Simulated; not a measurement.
## Electronic structure of CH7NSi in real space

```xyz
10

Si   -0.7662    1.2228    0.0176
N     0.5669    0.1227   -0.3744
C     0.5405   -1.2640    0.0478
H    -1.7795    0.3221   -0.4561
H    -0.6165    2.4744   -0.7762
H    -1.0077    1.5979    1.4534
H     1.5109    0.5050   -0.3770
H     1.1343   -1.8986   -0.6342
H     0.9139   -1.4426    1.0779
H    -0.4964   -1.6397    0.0213
```

Not at a stationary point (largest force 1.5 eV/Å).

All numbers below come from RKS r2SCAN-D4/def2-SVP.

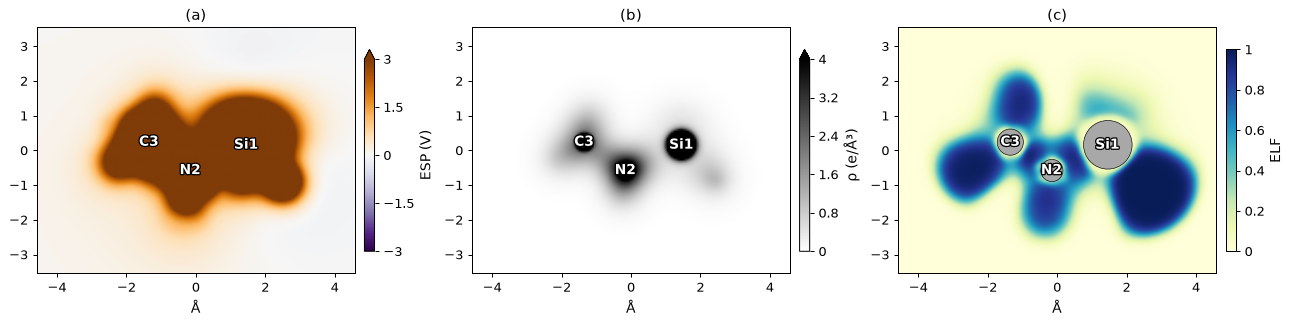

Figure 1. (a) molecular electrostatic potential; (b) total electron density; (c) electron localisation function on the plane of atoms Si1, N2 and C3. Grey discs cover the atomic cores in the ELF map.

> Read the bonding off the picture.

- Atoms in the plane: Si, N and C.
- C–N (1.45 Å): ρ is about 1.9 e/Å³ halfway; the ELF peaks at about 0.95 between the atoms: a shared electron pair.
- Si–N (1.77 Å): ρ is about 0.99 e/Å³ halfway; the ELF peaks at about 0.90 between the atoms; a polar covalent bond.
- The potential has no marked negative region in this plane.

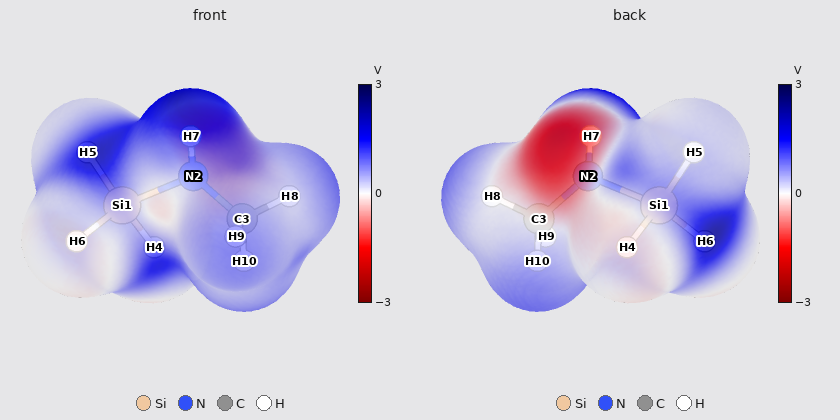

Figure 2. The electrostatic potential painted on the density surface at 0.004 e/bohr³, seen from the front and from behind; red is negative and blue positive.

> Describe the electrostatic potential map.

The most negative region (about −1.6 V) lies over N2, the most positive (about +2.0 V) over Si1 and H7. N2 is a likely acceptor of a hydrogen bond.

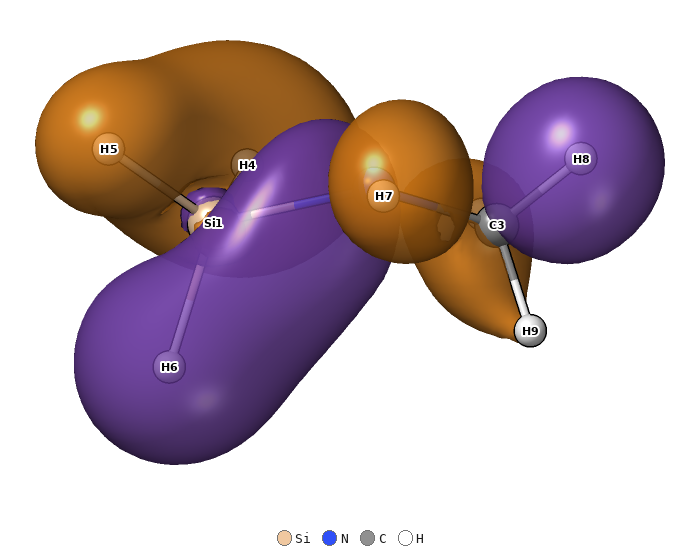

Figure 3. The HOMO−1 at ±0.08 Å⁻³ᐟ² (orange and purple are the two phases), seen from one side.

> Describe this orbital and give its energy.

It lies mainly on Si1 (about 30 %), H4 (about 20 %), N2 (about 15 %), H6 (about 10 %) and C3 (about 5 %). Its energy is −8.37 eV.

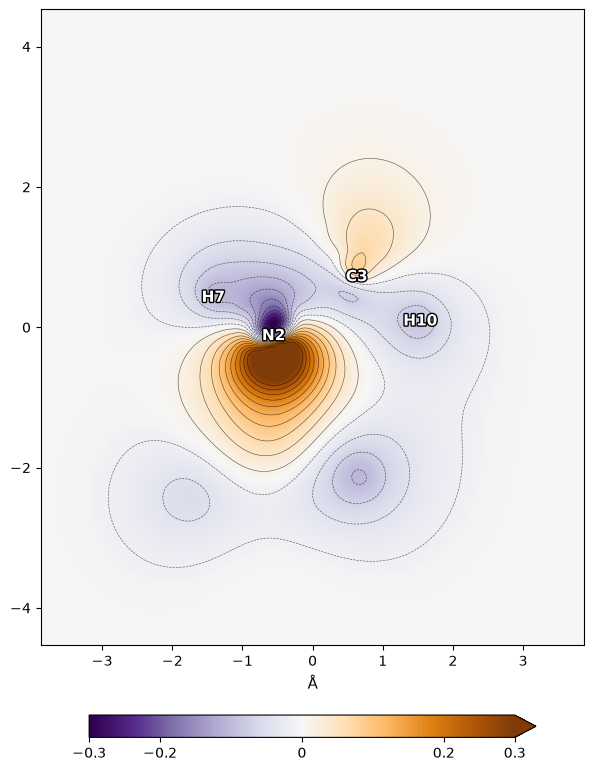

Figure 4. The HOMO on the plane of atoms N2, C3 and H10 (values in Å⁻³ᐟ²; the overall sign is arbitrary).

> Describe this orbital and give its energy.

Its weight (Hirshfeld) is mainly on N2 (about 60 %), C3 (about 10 %) and H9 (about 5 %). Its energy is −5.41 eV.

The r2SCAN-D4/def2-SVP relaxation behind this (10 atoms in its input) took 25 s on 2 threads of Arm Neoverse V1, with a peak memory of 0.14 GiB. Command: `dft run input.yaml --threads 2 --pin off --max-ram 3072MiB --backend cpu --events-out ev --progress --plain --runs-dir out`. The host was shared, and the program was a development build.
